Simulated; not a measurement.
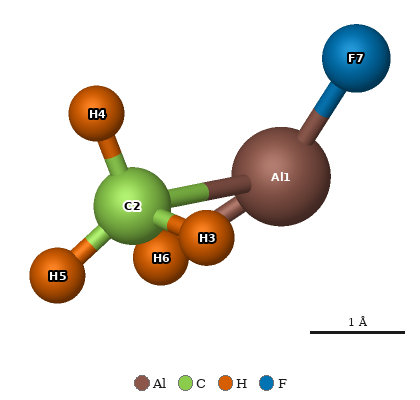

Fig. 1: The input geometry (ball-and-stick view, seen at a tilt; atoms are numbered from 1 in the order of the input). Sticks mark near contacts. Bond lengths as drawn: Al–C 2.18 Å, Al–F 1.67 Å, Al–H 1.57 Å and C–H 1.10 to 1.12 Å.

# CH4AlF: molecular dynamics (part 1 of 3)

- system: CH4AlF
- method: RKS B3LYP/def2-SVP

It belongs to a series of runs on one base structure; here: dynamics from the highest image of the converged band. Figures and captions count atoms from 1; the log counts them from 0 in places.

Input
```yaml
crystal:
  periodic: [false, false, false]
  atoms:
    - { symbol: Al, position_ang: [0.316211, 0.247893, -0.352486] }
    - { symbol: C, position_ang: [1.215365, -0.015751, 1.612756] }
    - { symbol: H, position_ang: [0.287574, 0.447907, 2.022797] }
    - { symbol: H, position_ang: [1.243738, -1.100133, 1.821552] }
    - { symbol: H, position_ang: [2.071802, 0.487446, 2.08456] }
    - { symbol: H, position_ang: [1.725813, 0.76714, 0.105694] }
    - { symbol: F, position_ang: [-0.953204, -0.834503, -0.243872] }
basis:
  gaussian: { orbitals: def2-SVP }
hamiltonian:
  xc: b3lyp
md:
  timestep: 0.5
  n_steps: 200
  ensemble: nve
  temperature: 100.0
  initial_velocities: maxwell_boltzmann
  seed: 2746
```

Run on 1 thread of Arm Neoverse V2, 24 GiB of memory available, shared host.

Command:
```bash
dft run input.yaml --threads 1 --pin off --max-ram 2048MiB --backend cpu --events-out ev --progress --plain --runs-dir out
```

What the program printed
```
Engine: dft, aarch64-unknown-linux-gnu
Functional definition: B3LYP
  parameter a0 = 0.2
  parameter ax = 0.72
  parameter ac = 0.81
  exchange = (1 - a0 - ax)*slater_x + ax*b88_x + a0*exact_x
  correlation = (1 - ac)*vwn_rpa_c + ac*lyp_c
687 factors; integrals over basis functions are off by at most 3.8e-4 eV
mean field evaluation 1: about -10399.5103 eV, gradient 6.4e1 eV
mean field evaluation 2: about -10375.5730 eV, gradient 1.0e2 eV
mean field evaluation 4: about -10409.4677 eV, gradient 1.4e1 eV
mean field evaluation 8: about -10410.0719 eV, gradient 1.3e-1 eV
mean field evaluation 16: about -10410.0720 eV, gradient 9.1e-6 eV
mean field -10410.07199821 eV, -382.5630897338 hartree, gradient 9.1e-6 eV, S^2 0.000000; 0 other end points of the search recorded, 0 dependent functions left out
the calculation of the forces begins
reference -10410.07221858 eV, -382.5630978323 hartree; 16, 16 occupied and 50, 50 virtual orbitals, 687 factors
md step     0: t =     0.00 fs  T =   100.0 K  F+E_penalty+E_count = -10410.07199821 eV  E_kin = 0.064630 eV  conserved = -10410.00736821 eV  (25 SCF iters)
these checks for a lower state are left out or cut short: starts, cluster_reference, orbital_swaps, neighbouring_geometries, increment
687 factors; integrals over basis functions are off by at most 3.7e-4 eV
mean field -10410.07000448 eV, -382.5630164659 hartree, gradient 2.0e-5 eV, S^2 0.000000; 0 other end points of the search recorded, 0 dependent functions left out
the calculation of the forces begins
reference -10410.07022510 eV, -382.5630245733 hartree; 16, 16 occupied and 50, 50 virtual orbitals, 687 factors
md step     1: t =     0.50 fs  T =    97.0 K  F+E_penalty+E_count = -10410.07000448 eV  E_kin = 0.062679 eV  conserved = -10410.00732584 eV  (26 SCF iters)
[... from here on the SCF iterations and repeated set-up lines of each step are left out, up to the last step ...]
md step     2: t =     1.00 fs  T =    88.8 K  F+E_penalty+E_count = -10410.06465344 eV  E_kin = 0.057421 eV  conserved = -10410.00723202 eV  (26 SCF iters)
md step     3: t =     1.50 fs  T =    77.8 K  F+E_penalty+E_count = -10410.05738669 eV  E_kin = 0.050271 eV  conserved = -10410.00711568 eV  (26 SCF iters)
md step     4: t =     2.00 fs  T =    66.6 K  F+E_penalty+E_count = -10410.05001834 eV  E_kin = 0.043012 eV  conserved = -10410.00700679 eV  (24 SCF iters)
md step     5: t =     2.50 fs  T =    57.8 K  F+E_penalty+E_count = -10410.04426033 eV  E_kin = 0.037331 eV  conserved = -10410.00692926 eV  (24 SCF iters)
md step     6: t =     3.00 fs  T =    53.3 K  F+E_penalty+E_count = -10410.04133848 eV  E_kin = 0.034442 eV  conserved = -10410.00689691 eV  (24 SCF iters)
md step     7: t =     3.50 fs  T =    53.9 K  F+E_penalty+E_count = -10410.04176859 eV  E_kin = 0.034857 eV  conserved = -10410.00691181 eV  (23 SCF iters)
md step     8: t =     4.00 fs  T =    59.3 K  F+E_penalty+E_count = -10410.04532152 eV  E_kin = 0.038357 eV  conserved = -10410.00696448 eV  (23 SCF iters)
md step     9: t =     4.50 fs  T =    68.3 K  F+E_penalty+E_count = -10410.05117572 eV  E_kin = 0.044140 eV  conserved = -10410.00703555 eV  (24 SCF iters)
md step    10: t =     5.00 fs  T =    79.1 K  F+E_penalty+E_count = -10410.05822847 eV  E_kin = 0.051129 eV  conserved = -10410.00709914 eV  (25 SCF iters)
md step    11: t =     5.50 fs  T =    90.3 K  F+E_penalty+E_count = -10410.06550787 eV  E_kin = 0.058379 eV  conserved = -10410.00712845 eV  (25 SCF iters)
md step    12: t =     6.00 fs  T =   101.3 K  F+E_penalty+E_count = -10410.07259218 eV  E_kin = 0.065488 eV  conserved = -10410.00710374 eV  (25 SCF iters)
md step    13: t =     6.50 fs  T =   112.8 K  F+E_penalty+E_count = -10410.07991129 eV  E_kin = 0.072891 eV  conserved = -10410.00702054 eV  (25 SCF iters)
md step    14: t =     7.00 fs  T =   126.7 K  F+E_penalty+E_count = -10410.08880488 eV  E_kin = 0.081911 eV  conserved = -10410.00689436 eV  (25 SCF iters)
md step    15: t =     7.50 fs  T =   146.2 K  F+E_penalty+E_count = -10410.10127313 eV  E_kin = 0.094516 eV  conserved = -10410.00675668 eV  (25 SCF iters)
md step    16: t =     8.00 fs  T =   174.6 K  F+E_penalty+E_count = -10410.11948774 eV  E_kin = 0.112846 eV  conserved = -10410.00664151 eV  (25 SCF iters)
md step    17: t =     8.50 fs  T =   214.6 K  F+E_penalty+E_count = -10410.14527282 eV  E_kin = 0.138705 eV  conserved = -10410.00656768 eV  (25 SCF iters)
md step    18: t =     9.00 fs  T =   268.1 K  F+E_penalty+E_count = -10410.17982184 eV  E_kin = 0.173294 eV  conserved = -10410.00652767 eV  (25 SCF iters)
md step    19: t =     9.50 fs  T =   336.3 K  F+E_penalty+E_count = -10410.22381594 eV  E_kin = 0.217324 eV  conserved = -10410.00649148 eV  (26 SCF iters)
md step    20: t =    10.00 fs  T =   420.0 K  F+E_penalty+E_count = -10410.27789320 eV  E_kin = 0.271472 eV  conserved = -10410.00642138 eV  (26 SCF iters)
md step    21: t =    10.50 fs  T =   521.3 K  F+E_penalty+E_count = -10410.34323604 eV  E_kin = 0.336943 eV  conserved = -10410.00629264 eV  (25 SCF iters)
md step    22: t =    11.00 fs  T =   643.5 K  F+E_penalty+E_count = -10410.42198075 eV  E_kin = 0.415874 eV  conserved = -10410.00610656 eV  (25 SCF iters)
md step    23: t =    11.50 fs  T =   791.2 K  F+E_penalty+E_count = -10410.51724229 eV  E_kin = 0.511347 eV  conserved = -10410.00589549 eV  (25 SCF iters)
md step    24: t =    12.00 fs  T =   970.1 K  F+E_penalty+E_count = -10410.63267749 eV  E_kin = 0.626957 eV  conserved = -10410.00572006 eV  (30 SCF iters)
md step    25: t =    12.50 fs  T =  1185.1 K  F+E_penalty+E_count = -10410.77161809 eV  E_kin = 0.765954 eV  conserved = -10410.00566384 eV  (29 SCF iters)
md step    26: t =    13.00 fs  T =  1439.1 K  F+E_penalty+E_count = -10410.93588177 eV  E_kin = 0.930064 eV  conserved = -10410.00581744 eV  (28 SCF iters)
md step    27: t =    13.50 fs  T =  1730.3 K  F+E_penalty+E_count = -10411.12450298 eV  E_kin = 1.118263 eV  conserved = -10410.00624045 eV  (28 SCF iters)
md step    28: t =    14.00 fs  T =  2051.6 K  F+E_penalty+E_count = -10411.33286209 eV  E_kin = 1.325945 eV  conserved = -10410.00691681 eV  (28 SCF iters)
md step    29: t =    14.50 fs  T =  2390.6 K  F+E_penalty+E_count = -10411.55278373 eV  E_kin = 1.545039 eV  conserved = -10410.00774513 eV  (28 SCF iters)
md step    30: t =    15.00 fs  T =  2731.2 K  F+E_penalty+E_count = -10411.77375140 eV  E_kin = 1.765163 eV  conserved = -10410.00858884 eV  (24 SCF iters)
md step    31: t =    15.50 fs  T =  3056.4 K  F+E_penalty+E_count = -10411.98469991 eV  E_kin = 1.975369 eV  conserved = -10410.00933064 eV  (24 SCF iters)
md step    32: t =    16.00 fs  T =  3351.1 K  F+E_penalty+E_count = -10412.17568731 eV  E_kin = 2.165794 eV  conserved = -10410.00989289 eV  (24 SCF iters)
md step    33: t =    16.50 fs  T =  3603.3 K  F+E_penalty+E_count = -10412.33908172 eV  E_kin = 2.328842 eV  conserved = -10410.01023950 eV  (24 SCF iters)
md step    34: t =    17.00 fs  T =  3806.0 K  F+E_penalty+E_count = -10412.47017598 eV  E_kin = 2.459806 eV  conserved = -10410.01036991 eV  (23 SCF iters)
md step    35: t =    17.50 fs  T =  3956.3 K  F+E_penalty+E_count = -10412.56727118 eV  E_kin = 2.556958 eV  conserved = -10410.01031308 eV  (23 SCF iters)
md step    36: t =    18.00 fs  T =  4055.7 K  F+E_penalty+E_count = -10412.63131052 eV  E_kin = 2.621191 eV  conserved = -10410.01011947 eV  (23 SCF iters)
md step    37: t =    18.50 fs  T =  4108.5 K  F+E_penalty+E_count = -10412.66517714 eV  E_kin = 2.655327 eV  conserved = -10410.00985062 eV  (22 SCF iters)
md step    38: t =    19.00 fs  T =  4120.8 K  F+E_penalty+E_count = -10412.67281452 eV  E_kin = 2.663250 eV  conserved = -10410.00956492 eV  (23 SCF iters)
md step    39: t =    19.50 fs  T =  4098.8 K  F+E_penalty+E_count = -10412.65838190 eV  E_kin = 2.649078 eV  conserved = -10410.00930374 eV  (22 SCF iters)
md step    40: t =    20.00 fs  T =  4048.5 K  F+E_penalty+E_count = -10412.62565121 eV  E_kin = 2.616567 eV  conserved = -10410.00908457 eV  (23 SCF iters)
md step    41: t =    20.50 fs  T =  3974.7 K  F+E_penalty+E_count = -10412.57776118 eV  E_kin = 2.568860 eV  conserved = -10410.00890109 eV  (24 SCF iters)
md step    42: t =    21.00 fs  T =  3881.5 K  F+E_penalty+E_count = -10412.51732137 eV  E_kin = 2.508588 eV  conserved = -10410.00873342 eV  (23 SCF iters)
md step    43: t =    21.50 fs  T =  3772.5 K  F+E_penalty+E_count = -10412.44671618 eV  E_kin = 2.438155 eV  conserved = -10410.00856146 eV  (23 SCF iters)
md step    44: t =    22.00 fs  T =  3651.6 K  F+E_penalty+E_count = -10412.36840714 eV  E_kin = 2.360031 eV  conserved = -10410.00837571 eV  (23 SCF iters)
md step    45: t =    22.50 fs  T =  3523.0 K  F+E_penalty+E_count = -10412.28508614 eV  E_kin = 2.276908 eV  conserved = -10410.00817828 eV  (23 SCF iters)
md step    46: t =    23.00 fs  T =  3391.1 K  F+E_penalty+E_count = -10412.19964156 eV  E_kin = 2.191660 eV  conserved = -10410.00798191 eV  (25 SCF iters)
md step    47: t =    23.50 fs  T =  3260.3 K  F+E_penalty+E_count = -10412.11496498 eV  E_kin = 2.107162 eV  conserved = -10410.00780345 eV  (25 SCF iters)
md step    48: t =    24.00 fs  T =  3134.8 K  F+E_penalty+E_count = -10412.03368760 eV  E_kin = 2.026029 eV  conserved = -10410.00765878 eV  (25 SCF iters)
md step    49: t =    24.50 fs  T =  3017.8 K  F+E_penalty+E_count = -10411.95793174 eV  E_kin = 1.950374 eV  conserved = -10410.00755779 eV  (24 SCF iters)
md step    50: t =    25.00 fs  T =  2911.4 K  F+E_penalty+E_count = -10411.88914782 eV  E_kin = 1.881644 eV  conserved = -10410.00750415 eV  (24 SCF iters)
md step    51: t =    25.50 fs  T =  2816.9 K  F+E_penalty+E_count = -10411.82806331 eV  E_kin = 1.820570 eV  conserved = -10410.00749366 eV  (24 SCF iters)
md step    52: t =    26.00 fs  T =  2734.4 K  F+E_penalty+E_count = -10411.77475101 eV  E_kin = 1.767235 eV  conserved = -10410.00751599 eV  (24 SCF iters)
md step    53: t =    26.50 fs  T =  2663.2 K  F+E_penalty+E_count = -10411.72879933 eV  E_kin = 1.721244 eV  conserved = -10410.00755558 eV  (24 SCF iters)
md step    54: t =    27.00 fs  T =  2602.5 K  F+E_penalty+E_count = -10411.68956257 eV  E_kin = 1.681969 eV  conserved = -10410.00759406 eV  (24 SCF iters)
md step    55: t =    27.50 fs  T =  2551.2 K  F+E_penalty+E_count = -10411.65644942 eV  E_kin = 1.648834 eV  conserved = -10410.00761500 eV  (24 SCF iters)
md step    56: t =    28.00 fs  T =  2509.0 K  F+E_penalty+E_count = -10411.62918486 eV  E_kin = 1.621577 eV  conserved = -10410.00760770 eV  (24 SCF iters)
md step    57: t =    28.50 fs  T =  2476.2 K  F+E_penalty+E_count = -10411.60796962 eV  E_kin = 1.600396 eV  conserved = -10410.00757333 eV  (23 SCF iters)
md step    58: t =    29.00 fs  T =  2453.9 K  F+E_penalty+E_count = -10411.59345248 eV  E_kin = 1.585925 eV  conserved = -10410.00752754 eV  (23 SCF iters)
md step    59: t =    29.50 fs  T =  2443.1 K  F+E_penalty+E_count = -10411.58647821 eV  E_kin = 1.578980 eV  conserved = -10410.00749824 eV  (24 SCF iters)
md step    60: t =    30.00 fs  T =  2444.9 K  F+E_penalty+E_count = -10411.58765194 eV  E_kin = 1.580135 eV  conserved = -10410.00751725 eV  (24 SCF iters)
md step    61: t =    30.50 fs  T =  2459.0 K  F+E_penalty+E_count = -10411.59685256 eV  E_kin = 1.589244 eV  conserved = -10410.00760881 eV  (24 SCF iters)
md step    62: t =    31.00 fs  T =  2483.5 K  F+E_penalty+E_count = -10411.61287428 eV  E_kin = 1.605095 eV  conserved = -10410.00777978 eV  (24 SCF iters)
md step    63: t =    31.50 fs  T =  2514.8 K  F+E_penalty+E_count = -10411.63333408 eV  E_kin = 1.625315 eV  conserved = -10410.00801881 eV  (24 SCF iters)
md step    64: t =    32.00 fs  T =  2547.7 K  F+E_penalty+E_count = -10411.65486089 eV  E_kin = 1.646557 eV  conserved = -10410.00830403 eV  (24 SCF iters)
md step    65: t =    32.50 fs  T =  2576.0 K  F+E_penalty+E_count = -10411.67345469 eV  E_kin = 1.664842 eV  conserved = -10410.00861302 eV  (24 SCF iters)
md step    66: t =    33.00 fs  T =  2593.1 K  F+E_penalty+E_count = -10411.68484421 eV  E_kin = 1.675909 eV  conserved = -10410.00893511 eV  (24 SCF iters)
md step    67: t =    33.50 fs  T =  2592.3 K  F+E_penalty+E_count = -10411.68467133 eV  E_kin = 1.675394 eV  conserved = -10410.00927770 eV  (24 SCF iters)
md step    68: t =    34.00 fs  T =  2566.6 K  F+E_penalty+E_count = -10411.66842630 eV  E_kin = 1.658766 eV  conserved = -10410.00966074 eV  (24 SCF iters)
md step    69: t =    34.50 fs  T =  2508.3 K  F+E_penalty+E_count = -10411.63122910 eV  E_kin = 1.621131 eV  conserved = -10410.01009784 eV  (24 SCF iters)
md step    70: t =    35.00 fs  T =  2409.4 K  F+E_penalty+E_count = -10411.56775715 eV  E_kin = 1.557198 eV  conserved = -10410.01055888 eV  (24 SCF iters)
md step    71: t =    35.50 fs  T =  2261.9 K  F+E_penalty+E_count = -10411.47282398 eV  E_kin = 1.461889 eV  conserved = -10410.01093485 eV  (24 SCF iters)
md step    72: t =    36.00 fs  T =  2061.0 K  F+E_penalty+E_count = -10411.34307352 eV  E_kin = 1.332040 eV  conserved = -10410.01103306 eV  (24 SCF iters)
md step    73: t =    36.50 fs  T =  1809.1 K  F+E_penalty+E_count = -10411.17984664 eV  E_kin = 1.169232 eV  conserved = -10410.01061447 eV  (24 SCF iters)
md step    74: t =    37.00 fs  T =  1521.1 K  F+E_penalty+E_count = -10410.99256382 eV  E_kin = 0.983057 eV  conserved = -10410.00950708 eV  (24 SCF iters)
md step    75: t =    37.50 fs  T =  1227.4 K  F+E_penalty+E_count = -10410.80102212 eV  E_kin = 0.793280 eV  conserved = -10410.00774186 eV  (24 SCF iters)
md step    76: t =    38.00 fs  T =   972.9 K  F+E_penalty+E_count = -10410.63448447 eV  E_kin = 0.628800 eV  conserved = -10410.00568460 eV  (24 SCF iters)
md step    77: t =    38.50 fs  T =   807.4 K  F+E_penalty+E_count = -10410.52580906 eV  E_kin = 0.521809 eV  conserved = -10410.00399970 eV  (24 SCF iters)
md step    78: t =    39.00 fs  T =   770.5 K  F+E_penalty+E_count = -10410.50135643 eV  E_kin = 0.497997 eV  conserved = -10410.00335990 eV  (24 SCF iters)
md step    79: t =    39.50 fs  T =   877.2 K  F+E_penalty+E_count = -10410.57101163 eV  E_kin = 0.566966 eV  conserved = -10410.00404554 eV  (24 SCF iters)
md step    80: t =    40.00 fs  T =  1111.4 K  F+E_penalty+E_count = -10410.72406992 eV  E_kin = 0.718306 eV  conserved = -10410.00576419 eV  (24 SCF iters)
md step    81: t =    40.50 fs  T =  1432.3 K  F+E_penalty+E_count = -10410.93352727 eV  E_kin = 0.925665 eV  conserved = -10410.00786219 eV  (24 SCF iters)
md step    82: t =    41.00 fs  T =  1788.8 K  F+E_penalty+E_count = -10411.16581260 eV  E_kin = 1.156100 eV  conserved = -10410.00971297 eV  (23 SCF iters)
md step    83: t =    41.50 fs  T =  2134.3 K  F+E_penalty+E_count = -10411.39035725 eV  E_kin = 1.379388 eV  conserved = -10410.01096960 eV  (24 SCF iters)
md step    84: t =    42.00 fs  T =  2434.8 K  F+E_penalty+E_count = -10411.58519665 eV  E_kin = 1.573621 eV  conserved = -10410.01157613 eV  (23 SCF iters)
md step    85: t =    42.50 fs  T =  2671.5 K  F+E_penalty+E_count = -10411.73822435 eV  E_kin = 1.726577 eV  conserved = -10410.01164766 eV  (24 SCF iters)
md step    86: t =    43.00 fs  T =  2838.2 K  F+E_penalty+E_count = -10411.84571378 eV  E_kin = 1.834352 eV  conserved = -10410.01136199 eV  (24 SCF iters)
md step    87: t =    43.50 fs  T =  2938.2 K  F+E_penalty+E_count = -10411.90981397 eV  E_kin = 1.898937 eV  conserved = -10410.01087662 eV  (24 SCF iters)
md step    88: t =    44.00 fs  T =  2979.9 K  F+E_penalty+E_count = -10411.93619171 eV  E_kin = 1.925886 eV  conserved = -10410.01030525 eV  (24 SCF iters)
md step    89: t =    44.50 fs  T =  2974.7 K  F+E_penalty+E_count = -10411.93226214 eV  E_kin = 1.922545 eV  conserved = -10410.00971704 eV  (24 SCF iters)
md step    90: t =    45.00 fs  T =  2934.9 K  F+E_penalty+E_count = -10411.90600874 eV  E_kin = 1.896851 eV  conserved = -10410.00915800 eV  (24 SCF iters)
```

The B3LYP/def2-SVP dynamics run behind this (7 atoms in its input) took 4.5 min (wall time) on one thread of Arm Neoverse V2. The machine was shared with other jobs. The program was a development build.
